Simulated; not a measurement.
# Al3SbN2: how the settings move a single-point run

Aim: see which settings change the result for Al3SbN2, by how much, and at what cost. The cell is built on a prototype (ordering on zincblende) and needn't be the phase found in nature.

Method: reference: DFT, PBE, plane waves, PAW.

### Step 1. The starting structure

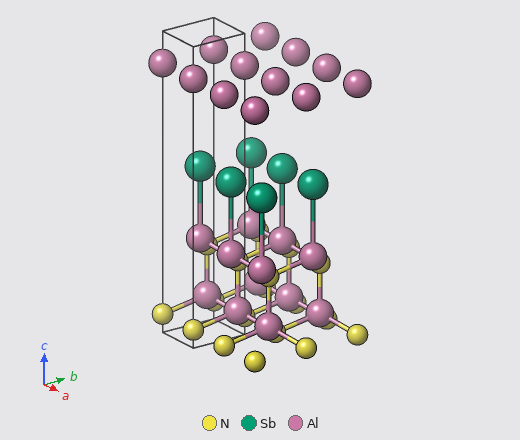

Start, viewed slightly off an axis; nitrogen yellow, antimony teal, aluminium pink. 3×2×1 cells are drawn. Atoms on the faces are drawn again on the opposite ones.

Structure file:

```xyz
6
Lattice="3.0910 0.0000 0.0000 -1.5455 2.6769 0.0000 0.0000 0.0000 11.4848" Properties=species:S:1:pos:R:3 pbc="T T T"
N     0.0000    0.0000    0.6980
N     0.0000    1.7846    3.1990
Sb    1.5455    0.8923    6.5651
Al    0.0000    1.7846    1.2926
Al    1.5455    0.8923    3.8226
Al    0.0000    0.0000   10.2636
```

### Step 2. Reference

File input.yaml:

```yaml
crystal:
  lattice:
    - [3.091032049, 0.0, 0.0]
    - [-1.5455160245, 2.6769122783, 0.0]
    - [0.0, 0.0, 11.4848391573]
  atoms:
    - { symbol: "N", position: [0.0, 0.0, 0.0607721639] }
    - { symbol: "N", position: [0.3333333333, 0.6666666667, 0.2785413877] }
    - { symbol: Sb, position: [0.6666666667, 0.3333333333, 0.5716357994] }
    - { symbol: Al, position: [0.3333333333, 0.6666666667, 0.1125479326] }
    - { symbol: Al, position: [0.6666666667, 0.3333333333, 0.3328370115] }
    - { symbol: Al, position: [0.0, 0.0, 0.893665705] }
kpoints:
  mp_grid: { grid: [6, 6, 2] }
hamiltonian:
  xc: pbe
scf:
  occupations: { method: fermi_dirac, width: 0.02 }
  n_extra_bands: 5
output:
  forces: true
  stress: true
  eigenvalues: true
  write_density: true
  write_potential: true
  elf: true
  volumetric_format: npy
```

On the command line:

```sh
$ dft run input.yaml --threads 4 --pin off --max-ram 4608MiB --backend cpu --events-out ev --progress --plain --runs-dir out
```

Excerpt of the output:

```text
[...]
Basis set: ecut = 420 eV, 1863 PW (Γ), exchange–correlation on 48×48×160 points (8 copies of the dense FFT grid, shifted against one another)
[...]
k-points: 14 of 72 (time reversal used)
[...]
SCF iter   1: F=—  HF=-8869.009778 eV  |F-HF|=—  |Δ(HF+E_count)|=         —  Δρ=5.55e-3  dr2=4.56e-1  ethr=1.77e-3  ⟨swp⟩=8.4  Hψ=1855  notcnv=0
preconditioner: auto → none  [metal: Δε(μ)=0.033 eV  Ē_g=9.665 eV  σ=0.020 eV  W_gap=0.35  n_scr=8 (ndim 8)  ℏωp=18.7 eV  f_vac=0.000  D(μ)=10.57/eV (n_scr^D=136)  sad-step TF]
SCF iter   2: F=—  HF=-8869.003945 eV  |F-HF|=—  |Δ(HF+E_count)|=   5.83e-3  Δρ=4.75e-3  dr2=3.26e-1  ethr=1.34e-3  ⟨swp⟩=1.0  Hψ=420  notcnv=0
[...]
SCF iter   9: F=—  HF=-8868.991222 eV  |F-HF|=—  |Δ(HF+E_count)|=   3.70e-7  Δρ=1.09e-5  dr2=2.80e-7  ethr=6.66e-9  ⟨swp⟩=2.1  Hψ=383  notcnv=0  defer=10
SCF iter  10: F=-8868.991222 eV  HF=-8868.991222 eV  |F-HF|=2.41e-8  |Δ(HF+E_count)|=   1.40e-8  Δρ=2.68e-6  dr2=2.97e-8  ethr=2.94e-10  ⟨swp⟩=10.9  Hψ=2040  notcnv=0
[...]
SCF converged after 10 iterations
Free energy (F): -8868.991222 eV
[...]
E sigma→0 (E₀):  -8868.984702 eV
[...]
Fermi energy:    8.447218 eV
[...]
  P = ⅓ Tr σ = 2.8465 GPa (28.465 kbar)
[...]
```

It took 2.5 s on 4 threads of Arm Neoverse N1, shared host; peak memory 0.37 GiB.

### Step 3. Changed: mp_grid.grid [2, 2, 2]

Changes to input.yaml since step 2:

```diff
@@ -13,3 +13,3 @@
 kpoints:
-  mp_grid: { grid: [6, 6, 2] }
+  mp_grid: { grid: [2, 2, 2] }
 hamiltonian:
@@ -23,5 +23 @@
   eigenvalues: true
-  write_density: true
-  write_potential: true
-  elf: true
-  volumetric_format: npy
```

On the command line:

```sh
$ dft run input.yaml --threads 4 --pin off --max-ram 4608MiB --backend cpu --events-out ev --progress --plain --runs-dir out
```

What it wrote:

```text
Warning: RAYON_NUM_THREADS=4 ignored (pool sized by the plan → 4); use --threads N
scf.n_extra_bands = 5 over 17 filled bands (N_el = 34.0): the run solves 22 bands
Engine: dft, aarch64-unknown-linux-gnu
Pseudopotentials: kind: paw
Pseudopotential: N, paw, valence charge 5, recommended cutoff 420 eV (normal), N.paw
Pseudopotential: Sb, paw, valence charge 15, recommended cutoff 420 eV (normal), Sb.paw
Pseudopotential: Al, paw, valence charge 3, recommended cutoff 420 eV (normal), Al.paw
Functional definition: PBE
  parameter kappa = 0.804
  parameter beta = 0.06672455060314922
  exchange = pbe_x(kappa = kappa, mu = beta*pi^2/3)
  correlation = pbe_c(beta = beta)
Crystal: 6 atoms, lattice volume = 95.030 Å³
Basis set: ecut = 420 eV, 1863 PW (Γ), exchange–correlation on 48×48×160 points (8 copies of the dense FFT grid, shifted against one another)
Bands: 22, of which v1, the nominal top of the filled ones, is band 17 counted from 1 (16 counted from 0)
Symmetry: 6 space group operations
Space group: P3m1 (ITA 156), of the structure as read, at distance tolerance 4.6e-5 Å
k-points: 4 of 8
Non-local potential: N, projectors of the file, l = 0: 2, l = 1: 2, l = 2: 1
Non-local potential: Sb, projectors of the file, l = 0: 2, l = 1: 2, l = 2: 2, l = 3: 2
Non-local potential: Al, projectors of the file, l = 0: 2, l = 1: 2, l = 2: 1
PAW form: soft (Blöchl's): semilocal exchange-correlation on the pseudo side does not see the compensation charge
PAW one-centre angular grid: N, 110 points (default); XC on 64 Gauss nodes
PAW one-centre angular grid: Sb, 590 points (default); XC on 64 Gauss nodes
PAW one-centre angular grid: Al, 110 points (default); XC on 64 Gauss nodes
Initial density: superposition of atomic densities (neutral atoms: chi_scale 0, normalization atom), corrected by the library's trained network
Initial wavefunctions: pseudopotential atomic-orbital guess
Functional: x = pbe(κ = 0.804, μ = 0.2195149727645171), c = pbe(β = 0.06672455060314922)
SCF iter   1: F=—  HF=-8869.005206 eV  |F-HF|=—  |Δ(HF+E_count)|=         —  Δρ=1.88e-2  dr2=3.20e0  ethr=1.77e-3  ⟨swp⟩=8.8  Hψ=518  notcnv=0
preconditioner: auto → none  [insulator: Δε(μ)=0.331 eV  Ē_g=9.895 eV  σ=0.020 eV  W_gap=0.67  n_scr=8 (ndim 8)  ℏωp=18.7 eV  f_vac=0.000  D(μ)=8.33/eV (n_scr^D=80)  ε∞_Penn≈4.6]
SCF iter   2: F=—  HF=-8868.574798 eV  |F-HF|=—  |Δ(HF+E_count)|=   4.30e-1  Δρ=1.06e-2  dr2=5.72e-1  ethr=1.77e-3  ⟨swp⟩=3.0  Hψ=177  notcnv=0  defer=2
SCF iter   3: F=—  HF=-8868.511780 eV  |F-HF|=—  |Δ(HF+E_count)|=   6.30e-2  Δρ=6.34e-3  dr2=2.03e-1  ethr=1.68e-3  ⟨swp⟩=3.5  Hψ=160  notcnv=0  defer=2
SCF iter   4: F=—  HF=-8868.482849 eV  |F-HF|=—  |Δ(HF+E_count)|=   2.89e-2  Δρ=2.86e-3  dr2=2.17e-2  ethr=5.97e-4  ⟨swp⟩=2.5  Hψ=128  notcnv=0  defer=2
SCF iter   5: F=—  HF=-8868.480312 eV  |F-HF|=—  |Δ(HF+E_count)|=   2.54e-3  Δρ=1.14e-3  dr2=2.47e-3  ethr=6.39e-5  ⟨swp⟩=2.2  Hψ=116  notcnv=0  defer=2
SCF iter   6: F=—  HF=-8868.480160 eV  |F-HF|=—  |Δ(HF+E_count)|=   1.52e-4  Δρ=2.97e-4  dr2=1.07e-4  ethr=7.26e-6  ⟨swp⟩=1.8  Hψ=91  notcnv=0  defer=2
SCF iter   7: F=—  HF=-8868.480176 eV  |F-HF|=—  |Δ(HF+E_count)|=   1.62e-5  Δρ=6.85e-5  dr2=4.75e-6  ethr=3.14e-7  ⟨swp⟩=2.2  Hψ=135  notcnv=0  defer=2
SCF iter   8: F=—  HF=-8868.480139 eV  |F-HF|=—  |Δ(HF+E_count)|=   3.70e-5  Δρ=1.79e-5  dr2=2.02e-7  ethr=1.40e-8  ⟨swp⟩=2.5  Hψ=138  notcnv=0  defer=2
SCF iter   9: F=-8868.480139 eV  HF=-8868.480139 eV  |F-HF|=1.37e-8  |Δ(HF+E_count)|=   1.55e-7  Δρ=5.87e-6  dr2=1.83e-8  ethr=2.94e-10  ⟨swp⟩=10.5  Hψ=391  notcnv=0
SCF 1 converged in 9 iterations: F = -8868.480139 eV  dr2 = 1.83e-8
SCF converged after 9 iterations
Free energy (F): -8868.480139 eV
Harris-Foulkes:  -8868.480139 eV  (|F-HF|=1.37e-8)
Internal energy: -8868.470571 eV  (E = F + TS)
E sigma→0 (E₀):  -8868.475355 eV
Entropy (-TS):   -0.009568 eV (-1.595 meV/atom)
Fermi energy:    8.680453 eV
--- Per-component energies (eV) ---
  E_band       = -175.089953
  E_kinetic    = 547.993213
  E_local      = -2983.367435  (includes V_loc(G=0)·N_el)
  E_nonlocal   = 481.990191
  E_hartree    = 1330.661750
  E_xc         = -380.145757
  E_vxc        = -338.955917  (∫ρ·V_xc dr)
  E_paw        = -6232.701974  (= ΣΔE_a)
  E_vpaw       = -544.075853  (= ΣTr[D̂ρ^β])
  E_aug_tail   = 0.000195  (compensation charges beyond the density's cutoff)
  E_ewald      = -1632.900752
  E_smearing   = -0.009568  (= −TS)
  E_closure    = 0.000000  (closes the sum)
  Σ components = -8868.480139   (vs F -8868.480139, Δ=0.00e0)
--- Forces (eV/Å), atoms counted from 1 ---
  atom   1  N      0.00000000     0.00000000     1.24377120
  atom   2  N      0.00000000    -0.00000000     1.32049210
  atom   3  Sb     0.00000000    -0.00000000     0.69436528
  atom   4  Al    -0.00000000     0.00000000    -1.42645138
  atom   5  Al    -0.00000000     0.00000000    -1.37883228
  atom   6  Al     0.00000000     0.00000000    -0.45329232
  max |Σ_I F_I| component: 5.26e-5 eV/Å
--- Stress (GPa, compression-positive) ---
        1.458714       0.000000       0.000000
        0.000000       1.458714       0.000000
        0.000000       0.000000      -1.410630
  P = ⅓ Tr σ = 0.5023 GPa (5.023 kbar)
--- Band table (eV) ---
  k-point 0: bands = ["-22.5770", "-22.5770", "-22.2270", "-22.1920", "-22.1920", "-8.2743", "-7.0100", "-5.5236", "0.8366", "1.7978", "4.4760", "5.4096", "5.7893", "5.7893", "6.5631", "6.5631", "10.2282", "11.2303", "13.7751", "13.7751", "13.9375", "14.8288"]
  k-point 1: bands = ["-22.5770", "-22.5770", "-22.2270", "-22.1920", "-22.1920", "-8.2739", "-7.0118", "-5.5203", "0.6522", "2.4161", "3.4352", "5.7896", "5.7896", "6.3358", "6.5633", "6.5633", "9.2540", "12.4494", "13.1831", "13.7750", "13.7750", "15.1270"]
  k-point 2: bands = ["-22.6092", "-22.4113", "-22.2675", "-22.2103", "-22.1112", "-6.5915", "-5.7757", "-1.2009", "0.8563", "1.3843", "1.8035", "3.8582", "4.6117", "4.7522", "5.7554", "6.2064", "7.9351", "8.8594", "9.8320", "10.1404", "11.6401", "12.6407"]
  k-point 3: bands = ["-22.6092", "-22.4113", "-22.2675", "-22.2103", "-22.1112", "-6.5915", "-5.7758", "-1.2014", "0.8495", "1.3936", "1.8156", "3.8297", "4.5620", "4.7522", "5.7554", "6.3248", "8.1369", "8.6666", "9.7149", "9.8324", "12.3226", "12.8994"]
```

It took 0.86 s on 4 threads of Arm Neoverse N1, shared host; peak memory 0.33 GiB.

Changing the k-point mesh moves the energy by +85.2 meV/atom, and the pressure goes from 2.8 to 0.5 GPa and the largest force goes from 0.21 to 1.43 eV/Å. The energy is not variational in the mesh, so the sign tells nothing.

### Step 4. Variant: occupations.method methfessel_paxton, occupations.width 0.001

Changes to input.yaml since step 2:

```diff
@@ -17,3 +17,3 @@
 scf:
-  occupations: { method: fermi_dirac, width: 0.02 }
+  occupations: { method: methfessel_paxton, width: 0.001 }
   n_extra_bands: 5
@@ -23,5 +23 @@
   eigenvalues: true
-  write_density: true
-  write_potential: true
-  elf: true
-  volumetric_format: npy
```

On the command line:

```sh
$ dft run input.yaml --threads 4 --pin off --max-ram 4608MiB --backend cpu --events-out ev --progress --plain --runs-dir out
```

What it wrote:

```text
Warning: RAYON_NUM_THREADS=4 ignored (pool sized by the plan → 4); use --threads N
scf.n_extra_bands = 5 over 17 filled bands (N_el = 34.0): the run solves 22 bands
[... 10 set-up lines as earlier in the session ...]
Crystal: 6 atoms, lattice volume = 95.030 Å³
Basis set: ecut = 420 eV, 1863 PW (Γ), exchange–correlation on 48×48×160 points (8 copies of the dense FFT grid, shifted against one another)
Bands: 22, of which v1, the nominal top of the filled ones, is band 17 counted from 1 (16 counted from 0)
[... 2 set-up lines as earlier in the session ...]
k-points: 14 of 72 (time reversal used)
[... 10 set-up lines as earlier in the session ...]
SCF iter   1: F=—  HF=-8869.000847 eV  |F-HF|=—  |Δ(HF+E_count)|=         —  Δρ=5.90e-3  dr2=5.09e-1  ethr=1.77e-3  ⟨swp⟩=8.5  Hψ=1863  notcnv=0
preconditioner: auto → none  [insulator: Δε(μ)=0.010 eV  Ē_g=9.681 eV  σ=0.001 eV  W_gap=0.67  n_scr=8 (ndim 8)  ℏωp=18.7 eV  f_vac=0.000  D(μ)=263.56/eV (n_scr^D=14890)  ε∞_Penn≈4.7]
SCF iter   2: F=—  HF=-8869.276539 eV  |F-HF|=—  |Δ(HF+E_count)|=   2.76e-1  S|Δr|=    0.00e0  Δρ=1.61e-2  dr2=4.74e0  ethr=1.50e-3  ⟨swp⟩=2.6  Hψ=488  notcnv=0  defer=15  recentre
SCF iter   3: F=—  HF=-8868.985437 eV  |F-HF|=—  |Δ(HF+E_count)|=   2.91e-1  S|Δr|=    0.00e0  Δρ=2.52e-3  dr2=1.67e-2  ethr=1.50e-3  ⟨swp⟩=2.4  Hψ=423  notcnv=0  defer=9
SCF iter   4: F=—  HF=-8868.984284 eV  |F-HF|=—  |Δ(HF+E_count)|=   1.15e-3  S|Δr|=    0.00e0  Δρ=1.85e-3  dr2=3.20e-2  ethr=4.92e-5  ⟨swp⟩=3.4  Hψ=552  notcnv=0  defer=12
SCF iter   5: F=—  HF=-8868.983078 eV  |F-HF|=—  |Δ(HF+E_count)|=   1.21e-3  S|Δr|=    0.00e0  Δρ=1.37e-3  dr2=2.78e-2  ethr=4.92e-5  ⟨swp⟩=2.2  Hψ=388  notcnv=0  defer=12
SCF iter   6: F=—  HF=-8868.982519 eV  |F-HF|=—  |Δ(HF+E_count)|=   5.59e-4  S|Δr|=    0.00e0  Δρ=7.91e-4  dr2=5.20e-3  ethr=4.92e-5  ⟨swp⟩=1.6  Hψ=325  notcnv=0  defer=12
SCF iter   7: F=—  HF=-8868.982155 eV  |F-HF|=—  |Δ(HF+E_count)|=   3.64e-4  S|Δr|=    0.00e0  Δρ=6.38e-4  dr2=3.70e-3  ethr=1.53e-5  ⟨swp⟩=1.4  Hψ=322  notcnv=0  defer=10
SCF iter   8: F=—  HF=-8868.982874 eV  |F-HF|=—  |Δ(HF+E_count)|=   7.19e-4  S|Δr|=    0.00e0  Δρ=1.34e-3  dr2=2.47e-2  ethr=1.09e-5  ⟨swp⟩=1.6  Hψ=311  notcnv=0  defer=10  recentre
SCF iter   9: F=—  HF=-8868.982876 eV  |F-HF|=—  |Δ(HF+E_count)|=   1.81e-6  S|Δr|=    0.00e0  Δρ=1.35e-3  dr2=2.47e-2  ethr=1.09e-5  ⟨swp⟩=1.0  Hψ=324  notcnv=0  defer=10
SCF iter  10: F=—  HF=-8868.982068 eV  |F-HF|=—  |Δ(HF+E_count)|=   8.09e-4  S|Δr|=    0.00e0  Δρ=5.21e-4  dr2=3.36e-3  ethr=1.09e-5  ⟨swp⟩=1.5  Hψ=307  notcnv=0  defer=10
SCF iter  11: F=—  HF=-8868.981949 eV  |F-HF|=—  |Δ(HF+E_count)|=   1.19e-4  S|Δr|=    0.00e0  Δρ=5.05e-4  dr2=3.45e-3  ethr=9.90e-6  ⟨swp⟩=1.0  Hψ=297  notcnv=0  defer=10
SCF iter  12: F=—  HF=-8868.981985 eV  |F-HF|=—  |Δ(HF+E_count)|=   3.59e-5  S|Δr|=    0.00e0  Δρ=1.27e-3  dr2=2.24e-2  ethr=9.90e-6  ⟨swp⟩=1.0  Hψ=297  notcnv=0  defer=10  recentre
SCF iter  13: F=—  HF=-8868.981988 eV  |F-HF|=—  |Δ(HF+E_count)|=   3.80e-6  S|Δr|=    0.00e0  Δρ=1.27e-3  dr2=2.23e-2  ethr=9.90e-6  ⟨swp⟩=1.0  Hψ=297  notcnv=0  defer=10
SCF iter  14: F=—  HF=-8868.982247 eV  |F-HF|=—  |Δ(HF+E_count)|=   2.59e-4  S|Δr|=    0.00e0  Δρ=1.26e-3  dr2=2.18e-2  ethr=9.90e-6  ⟨swp⟩=1.0  Hψ=297  notcnv=0  defer=10
SCF iter  15: F=—  HF=-8868.981941 eV  |F-HF|=—  |Δ(HF+E_count)|=   3.06e-4  S|Δr|=    0.00e0  Δρ=5.14e-4  dr2=3.64e-3  ethr=9.90e-6  ⟨swp⟩=1.0  Hψ=297  notcnv=0  defer=10
SCF iter  16: F=—  HF=-8868.981978 eV  |F-HF|=—  |Δ(HF+E_count)|=   3.74e-5  S|Δr|=    0.00e0  Δρ=1.28e-3  dr2=2.26e-2  ethr=9.90e-6  ⟨swp⟩=1.0  Hψ=297  notcnv=0  defer=10  recentre
SCF iter  17: F=—  HF=-8868.981988 eV  |F-HF|=—  |Δ(HF+E_count)|=   1.02e-5  S|Δr|=    0.00e0  Δρ=1.27e-3  dr2=2.22e-2  ethr=9.90e-6  ⟨swp⟩=1.0  Hψ=297  notcnv=0  defer=10
SCF iter  18: F=—  HF=-8868.982127 eV  |F-HF|=—  |Δ(HF+E_count)|=   1.39e-4  S|Δr|=    0.00e0  Δρ=1.24e-3  dr2=2.13e-2  ethr=9.90e-6  ⟨swp⟩=1.0  Hψ=297  notcnv=0  defer=10
SCF iter  19: F=—  HF=-8868.981943 eV  |F-HF|=—  |Δ(HF+E_count)|=   1.84e-4  S|Δr|=    0.00e0  Δρ=9.59e-4  dr2=1.27e-2  ethr=9.90e-6  ⟨swp⟩=1.0  Hψ=297  notcnv=0  defer=10
SCF iter  20: F=—  HF=-8868.981961 eV  |F-HF|=—  |Δ(HF+E_count)|=   1.85e-5  S|Δr|=    0.00e0  Δρ=4.65e-4  dr2=2.98e-3  ethr=9.90e-6  ⟨swp⟩=1.0  Hψ=297  notcnv=0  defer=10
SCF iter  21: F=—  HF=-8868.981942 eV  |F-HF|=—  |Δ(HF+E_count)|=   1.92e-5  S|Δr|=    0.00e0  Δρ=5.07e-4  dr2=3.54e-3  ethr=8.75e-6  ⟨swp⟩=1.0  Hψ=297  notcnv=0  defer=10
SCF iter  22: F=—  HF=-8868.981927 eV  |F-HF|=—  |Δ(HF+E_count)|=   1.50e-5  S|Δr|=    0.00e0  Δρ=1.74e-5  dr2=3.86e-6  ethr=8.75e-6  ⟨swp⟩=1.0  Hψ=297  notcnv=0  defer=10
SCF iter  23: F=—  HF=-8868.981928 eV  |F-HF|=—  |Δ(HF+E_count)|=   8.63e-7  S|Δr|=    0.00e0  Δρ=1.43e-4  dr2=2.79e-4  ethr=1.13e-8  ⟨swp⟩=2.0  Hψ=452  notcnv=0  defer=11
SCF iter  24: F=—  HF=-8868.981928 eV  |F-HF|=—  |Δ(HF+E_count)|=   2.16e-7  S|Δr|=    0.00e0  Δρ=9.15e-5  dr2=1.17e-4  ethr=1.13e-8  ⟨swp⟩=1.0  Hψ=297  notcnv=0  defer=11
SCF iter  25: F=—  HF=-8868.981928 eV  |F-HF|=—  |Δ(HF+E_count)|=   5.17e-8  S|Δr|=    0.00e0  Δρ=1.05e-4  dr2=1.49e-4  ethr=1.13e-8  ⟨swp⟩=1.0  Hψ=297  notcnv=0  defer=11
SCF iter  26: F=—  HF=-8868.981928 eV  |F-HF|=—  |Δ(HF+E_count)|=   1.13e-7  S|Δr|=    0.00e0  Δρ=6.58e-5  dr2=5.74e-5  ethr=1.13e-8  ⟨swp⟩=1.0  Hψ=297  notcnv=0  defer=11
SCF iter  27: F=—  HF=-8868.981928 eV  |F-HF|=—  |Δ(HF+E_count)|=   5.95e-8  S|Δr|=    0.00e0  Δρ=2.45e-5  dr2=6.74e-6  ethr=1.13e-8  ⟨swp⟩=1.0  Hψ=297  notcnv=0  defer=11
SCF iter  28: F=—  HF=-8868.981928 eV  |F-HF|=—  |Δ(HF+E_count)|=   6.06e-9  S|Δr|=    0.00e0  Δρ=3.11e-5  dr2=1.18e-5  ethr=1.13e-8  ⟨swp⟩=1.0  Hψ=297  notcnv=0  defer=11
SCF iter  29: F=—  HF=-8868.981928 eV  |F-HF|=—  |Δ(HF+E_count)|=   2.34e-9  S|Δr|=    0.00e0  Δρ=3.25e-5  dr2=1.30e-5  ethr=1.13e-8  ⟨swp⟩=1.0  Hψ=297  notcnv=0  defer=11
SCF iter  30: F=—  HF=-8868.981927 eV  |F-HF|=—  |Δ(HF+E_count)|=   4.02e-8  S|Δr|=    0.00e0  Δρ=1.12e-5  dr2=1.18e-6  ethr=1.13e-8  ⟨swp⟩=1.0  Hψ=297  notcnv=0  defer=11
SCF iter  31: F=-8868.981927 eV  HF=-8868.981927 eV  |F-HF|=1.57e-8  |Δ(HF+E_count)|=  4.20e-10  S|Δr|=    0.00e0  Δρ=6.67e-6  dr2=4.99e-8  ethr=2.94e-10  ⟨swp⟩=5.4  Hψ=1047  notcnv=0
SCF 1 converged in 31 iterations: F = -8868.981927 eV  dr2 = 4.99e-8
SCF converged after 31 iterations
Stability not checked: this state was not tested for a lower state beside it, because cold or Methfessel-Paxton smearing, or corrected tetrahedra, fill the levels in a way that the test cannot read (fill_not_monotonic; see scf.lower_state_search)
Free energy (F): -8868.981927 eV
Harris-Foulkes:  -8868.981927 eV  (|F-HF|=1.57e-8)
Internal energy: -8868.981891 eV  (E = F + TS)
E sigma→0 (E₀):  -8868.981918 eV
Entropy (-TS):   -0.000036 eV (-0.006 meV/atom)
Fermi energy:    8.444458 eV
--- Per-component energies (eV) ---
  E_band       = -160.328509
  E_kinetic    = 546.877928
  E_local      = -2999.321264  (includes V_loc(G=0)·N_el)
  E_nonlocal   = 483.383150
  E_hartree    = 1346.014180
  E_xc         = -380.636682
  E_vxc        = -339.541481  (∫ρ·V_xc dr)
  E_paw        = -6232.398642  (= ΣΔE_a)
  E_vpaw       = -543.748889  (= ΣTr[D̂ρ^β])
  E_aug_tail   = 0.000191  (compensation charges beyond the density's cutoff)
  E_ewald      = -1632.900752
  E_smearing   = -0.000036  (= −TS)
  E_closure    = 0.000000  (closes the sum)
  Σ components = -8868.981927   (vs F -8868.981927, Δ=0.00e0)
--- Forces (eV/Å), atoms counted from 1 ---
  atom   1  N     -0.00000000    -0.00000000    -0.08530801
  atom   2  N      0.00000000    -0.00000000    -0.04695054
  atom   3  Sb     0.00000000    -0.00000000     0.06733221
  atom   4  Al     0.00000000     0.00000000     0.03215111
  atom   5  Al     0.00000000     0.00000000     0.21665804
  atom   6  Al    -0.00000000     0.00000000    -0.18388424
  max |Σ_I F_I| component: 1.43e-6 eV/Å
--- Stress (GPa, compression-positive) ---
        4.063096       0.000000       0.000000
        0.000000       4.063096       0.000000
        0.000000       0.000000       1.648034
  P = ⅓ Tr σ = 3.2581 GPa (32.581 kbar)
--- Band table (eV; the first three rows and the last of 14) ---
  k-point 0: bands = ["-20.7025", "-20.7025", "-20.4905", "-20.4210", "-20.4210", "-8.6226", "-7.6220", "-3.9896", "0.3528", "1.6178", "4.6399", "4.9715", "5.5314", "5.5314", "5.7808", "5.7808", "10.3013", "10.8099", "13.6701", "14.4466", "15.3226", "15.3226"]
  k-point 1: bands = ["-20.7025", "-20.7025", "-20.4905", "-20.4210", "-20.4210", "-8.6223", "-7.6226", "-3.9854", "0.2091", "2.1034", "3.4933", "5.5317", "5.5317", "5.7811", "5.7811", "6.0683", "9.2016", "12.1346", "12.9579", "14.7483", "15.3221", "15.3221"]
  k-point 2: bands = ["-20.7090", "-20.6611", "-20.4634", "-20.4404", "-20.4256", "-8.2906", "-7.3590", "-3.4040", "0.8107", "1.9584", "3.9115", "4.3738", "5.1876", "5.2195", "5.6162", "5.6309", "10.4964", "11.4043", "11.8519", "13.4614", "13.8653", "14.7594"]
  k-point 13: bands = ["-20.6215", "-20.6214", "-20.4749", "-20.4749", "-20.3762", "-6.4898", "-6.4803", "1.1080", "1.7213", "1.8135", "2.1441", "2.8538", "4.0353", "4.0521", "4.9376", "5.1518", "7.5654", "8.3804", "8.7676", "9.2625", "11.4907", "12.2278"]
```

Run time: 3.5 s. Hardware: 4 threads of Arm Neoverse N1, shared host; peak memory 0.35 GiB.

Changing the smearing moves the energy by +0.5 meV/atom (σ→0 values), and the pressure goes from 2.8 to 3.3 GPa.

(Part 1 of 2 ends here.)
